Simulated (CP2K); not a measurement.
# A workflow on BPH2Cl2 (SMILES PB(Cl)Cl)

We compute a structure relaxation (GFN1-xTB), then a geometry optimisation, then a band of images between two shapes (GFN1-xTB) of BPH2Cl2. 

The calculation is run with CP2K 2026.2.

2 further runs of the same task are left out: 1 that didn't finish, 1 set aside as unsound or not needed.

### 1 The molecule

BPH2Cl2: 6 atoms, total charge 0, spin state singlet. SMILES: `PB(Cl)Cl`. The shape is that of a GFN2-xTB optimisation. The run starts from this shape.

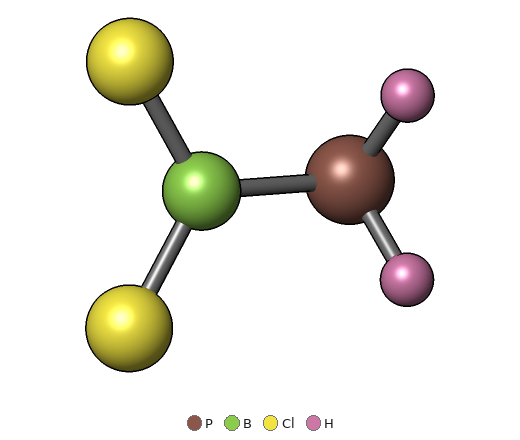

Viewed from a chosen angle; phosphorus brown, boron green, chlorine yellow, hydrogen pink.

### 2 A structure relaxation at GFN1-xTB (run 1)

The input, molecule.pdb:

```
HETATM    1 P    MOL A   1      -0.837   0.835  -0.248  1.00  0.00           P
HETATM    2 B    MOL A   1       0.162  -0.754   0.094  1.00  0.00           B
HETATM    3 Cl   MOL A   1       0.213  -1.417   1.678  1.00  0.00          CL
HETATM    4 Cl   MOL A   1       0.843  -1.647  -1.207  1.00  0.00          CL
HETATM    5 H    MOL A   1       0.027   1.412  -1.155  1.00  0.00           H
HETATM    6 H    MOL A   1      -0.406   1.572   0.838  1.00  0.00           H
END
```

The input, run.inp:

```
&GLOBAL
    PROJECT run
    RUN_TYPE GEO_OPT
    PRINT_LEVEL LOW
&END

&MOTION
    &GEO_OPT
        OPTIMIZER BFGS
        MAX_ITER 100
        MAX_FORCE 4.5E-04
        RMS_FORCE 3.0E-04
    &END
    &PRINT
        &TRAJECTORY
            &EACH
                GEO_OPT 1
            &END
        &END
        &FORCES ON
            &EACH
                GEO_OPT 1
            &END
        &END
        &RESTART OFF
        &END
        &RESTART_HISTORY OFF
        &END
    &END
&END

&FORCE_EVAL
    METHOD Quickstep
    &DFT
        &QS
            METHOD XTB
            EPS_DEFAULT 1.0E-10
            &XTB
                GFN_TYPE 1
                CHECK_ATOMIC_CHARGES F
            &END
        &END
        &POISSON
            PERIODIC NONE
            POISSON_SOLVER ANALYTIC
        &END
        &SCF
            SCF_GUESS ATOMIC
            EPS_SCF 1.0E-07
            MAX_SCF 100
            ADDED_MOS 2
            &DIAGONALIZATION
                ALGORITHM STANDARD
            &END
            &MIXING
                METHOD BROYDEN_MIXING
                ALPHA 0.4
                NBUFFER 8
            &END
            &SMEAR ON
                METHOD FERMI_DIRAC
                ELECTRONIC_TEMPERATURE [K] 300
            &END
        &END
        &PRINT
            &MOMENTS
                PERIODIC F
                REFERENCE COM
                MAX_MOMENT 1
            &END
            &MULLIKEN OFF
            &END
            &HIRSHFELD OFF
            &END
        &END
    &END
    &SUBSYS
        &CELL
            ABC 9.7 11.2 10.9
            PERIODIC NONE
        &END
        &TOPOLOGY
            COORD_FILE_NAME molecule.pdb
            COORD_FILE_FORMAT PDB
            CONN_FILE_FORMAT OFF
            &CENTER_COORDINATES
            &END
        &END
    &END
&END
```

Launch:

```console
$ OMP_NUM_THREADS=1 cp2k.psmp -i run.inp -o run.out
```

The program printed, cut to the lines that bear on the results:

```text
CP2K| version string:                                       CP2K version 2026.2
[...]
 GLOBAL| Method name                                                        CP2K
[...]
 GLOBAL| Run type                                                        GEO_OPT
[...]
                             - Atoms:                                          6
[...]
                             - Spherical basis functions:                     35
[...]
 Number of electrons:                                                         24
[...]
     1 NoMix/Diag. 0.40E+00    0.0     0.42526938       -13.6574715965 -1.37E+01
[...]
  *** SCF run converged in    42 steps ***
[...]
 ENERGY| Total FORCE_EVAL ( QS ) energy [hartree]            -13.682351784505894
[...]
 OPT| Step number                                                              0
[...]
 OPT| Total energy [hartree]                                      -13.6823517845
[...]
 OPT| Step number                                                              3
[...]
 OPT| Total energy [hartree]                                      -13.6839725643
[...]
 OPT| Step number                                                              4
[...]
 OPT| Total energy [hartree]                                      -13.6839737218
[...]
 ***                    GEOMETRY OPTIMIZATION COMPLETED                      ***
[...]
    17 Broy./Diag. 0.40E+00    0.0     0.00000008       -13.6839737372  1.93E-08
  *** SCF run converged in    17 steps ***
[...]
  Fermi energy:                                                -0.31292400293002
[...]
 TB_DIPOLE| Moment [Debye]         -0.39359162       1.55508626      -0.20827766
 TB_DIPOLE| Derivative [a.u.]       0.00000000       0.00000000       0.00000000
 ENERGY| Total FORCE_EVAL ( QS ) energy [hartree]            -13.683973737193121
[...]
```

Run time: 2.3 s. Hardware: 1 thread of Intel Xeon Platinum 8259CL at 2.50GHz (Skylake/Cascade Lake), shared host; peak memory 0.19 GiB.

The path in brief:

| step | energy from the first frame kept (eV) | largest force (eV/Å) |
| --- | --- | --- |
| 1 | 0.0000 | 0.5186 |
| 2 | -0.0099 | 0.1281 |
| 3 | -0.0104 | 0.0288 |
| 4 | -0.0104 | 0.0078 |
| 5 | -0.0104 | 0.0078 |

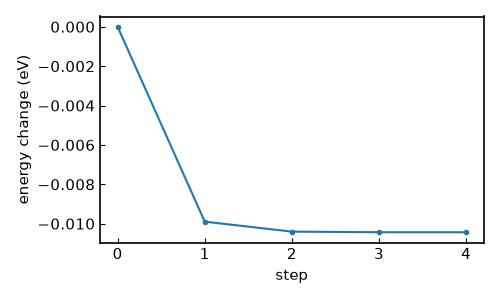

Energy along the run.

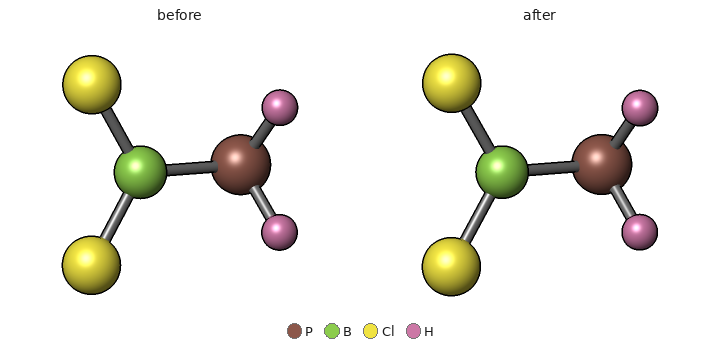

Before and after, at one scale.

After the run. Bond lengths: P1–B2 1.912 Å, B2–Cl3 1.755 Å, B2–Cl4 1.755 Å, P1–H5 1.391 Å, P1–H6 1.391 Å. Angles: P1–B2–Cl3 120.7°, P1–B2–Cl4 120.7°, Cl3–B2–Cl4 118.0°, B2–P1–H5 96.0°, B2–P1–H6 96.0°, H5–P1–H6 94.1°.

### 3 A structure relaxation at GFN1-xTB (run 2)

The input, molecule.pdb:

```
HETATM    1 P    MOL A   1      -0.837   0.835  -0.248  1.00  0.00           P
HETATM    2 B    MOL A   1       0.162  -0.754   0.094  1.00  0.00           B
HETATM    3 Cl   MOL A   1       0.213  -1.417   1.678  1.00  0.00          CL
HETATM    4 Cl   MOL A   1       0.843  -1.647  -1.207  1.00  0.00          CL
HETATM    5 H    MOL A   1      -1.590   0.364  -1.304  1.00  0.00           H
HETATM    6 H    MOL A   1       0.097   1.488  -1.028  1.00  0.00           H
END
```

The input, gas.inp:

```
&FORCE_EVAL
 METHOD Quickstep
 &DFT
  ! Quickstep
  &QS
   METHOD XTB
   EPS_DEFAULT 1.0E-10
   &XTB
    GFN_TYPE 1
    CHECK_ATOMIC_CHARGES F
   &END XTB
  &END QS
  ! isolated system
  &POISSON
   PERIODIC NONE
   POISSON_SOLVER ANALYTIC
  &END POISSON
  ! SCF settings
  &SCF
   SCF_GUESS ATOMIC
   EPS_SCF 1.0E-07
   MAX_SCF 100
   ADDED_MOS 2
   &DIAGONALIZATION
    ALGORITHM STANDARD
   &END DIAGONALIZATION
   &MIXING
    METHOD BROYDEN_MIXING
    ALPHA 0.4
    NBUFFER 8
   &END MIXING
   &SMEAR ON
    METHOD FERMI_DIRAC
    ELECTRONIC_TEMPERATURE [K] 300
   &END SMEAR
  &END SCF
  ! extra output
  &PRINT
   &MOMENTS
    PERIODIC F
    REFERENCE COM
    MAX_MOMENT 1
   &END MOMENTS
   &MULLIKEN OFF
   &END MULLIKEN
   &HIRSHFELD OFF
   &END HIRSHFELD
  &END PRINT
 &END DFT
 &SUBSYS
  ! vacuum box
  &CELL
   ABC 10.4 11.1 11
   PERIODIC NONE
  &END CELL
  &TOPOLOGY
   COORD_FILE_NAME molecule.pdb
   COORD_FILE_FORMAT PDB
   CONN_FILE_FORMAT OFF
   &CENTER_COORDINATES
   &END CENTER_COORDINATES
  &END TOPOLOGY
 &END SUBSYS
&END FORCE_EVAL
! ionic moves
&MOTION
 &GEO_OPT
  OPTIMIZER BFGS
  MAX_ITER 100
  MAX_FORCE 4.5E-04
  RMS_FORCE 3.0E-04
 &END GEO_OPT
 &PRINT
  &TRAJECTORY
   &EACH
    GEO_OPT 1
   &END EACH
  &END TRAJECTORY
  &FORCES ON
   &EACH
    GEO_OPT 1
   &END EACH
  &END FORCES
  &RESTART OFF
  &END RESTART
  &RESTART_HISTORY OFF
  &END RESTART_HISTORY
 &END PRINT
&END MOTION
&GLOBAL
 PROJECT_NAME gas
 RUN_TYPE GEO_OPT
 PRINT_LEVEL LOW
&END GLOBAL
```

Launch:

```console
$ OMP_NUM_THREADS=1 cp2k.psmp -i gas.inp > gas.out 2>&1
```

The program printed, cut to the lines that bear on the results:

```text
CP2K| version string:                                       CP2K version 2026.2
[...]
 GLOBAL| Method name                                                        CP2K
[...]
 GLOBAL| Run type                                                        GEO_OPT
[...]
                             - Atoms:                                          6
[...]
                             - Spherical basis functions:                     35
[...]
 Number of electrons:                                                         24
[...]
     1 NoMix/Diag. 0.40E+00    0.0     0.47412058       -13.6471798541 -1.36E+01
[...]
  *** SCF run converged in    27 steps ***
[...]
 ENERGY| Total FORCE_EVAL ( QS ) energy [hartree]            -13.675841906791499
[...]
 OPT| Step number                                                              0
[...]
 OPT| Total energy [hartree]                                      -13.6758419068
[...]
 OPT| Step number                                                              7
[...]
 OPT| Total energy [hartree]                                      -13.6796743532
[...]
 OPT| Step number                                                              8
[...]
 OPT| Total energy [hartree]                                      -13.6796747811
[...]
 ***                    GEOMETRY OPTIMIZATION COMPLETED                      ***
[...]
    20 Broy./Diag. 0.40E+00    0.0     0.00000009       -13.6796747645  3.09E-08
  *** SCF run converged in    20 steps ***
[...]
  Fermi energy:                                                -0.31858016818778
[...]
 TB_DIPOLE| Moment [Debye]         -0.61462541       1.07942061      -0.38360508
 TB_DIPOLE| Derivative [a.u.]       0.00000000       0.00000000       0.00000000
 ENERGY| Total FORCE_EVAL ( QS ) energy [hartree]            -13.679674764472347
[...]
```

It took 2.8 s on 1 thread of Intel Xeon Platinum 8259CL at 2.50GHz (Skylake/Cascade Lake), shared host; peak memory 0.19 GiB.

Steps, from the record of the run:

| step | energy from the first frame kept (eV) | largest force (eV/Å) |
| --- | --- | --- |
| 1 | 0.0000 | 0.4525 |
| 2 | -0.0079 | 0.1816 |
| 3 | -0.0107 | 0.0560 |
| 4 | -0.0112 | 0.0559 |
| 5 | -0.0117 | 0.0542 |
| 6 | -0.0119 | 0.0399 |
| 7 | -0.0120 | 0.0158 |
| 8 | -0.0120 | 0.0052 |
| 9 | -0.0120 | 0.0052 |

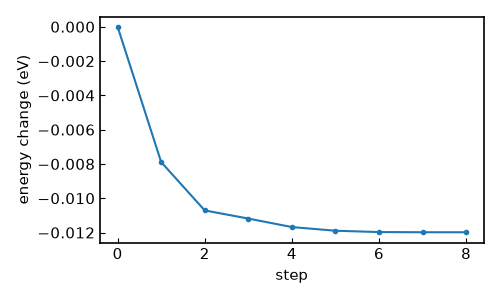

Energy along the run.

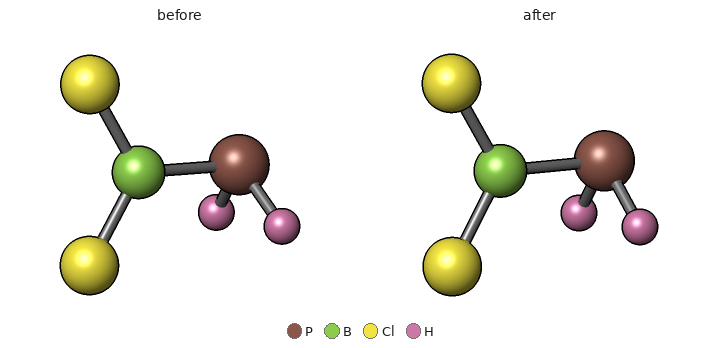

Before and after, at one scale.

After the run. Bond lengths: P1–B2 1.943 Å, B2–Cl3 1.748 Å, B2–Cl4 1.757 Å, P1–H5 1.398 Å, P1–H6 1.398 Å. Angles: P1–B2–Cl3 120.4°, P1–B2–Cl4 122.0°, Cl3–B2–Cl4 117.6°, B2–P1–H5 93.2°, B2–P1–H6 93.1°, H5–P1–H6 91.1°.

[end of part 1 of 2]
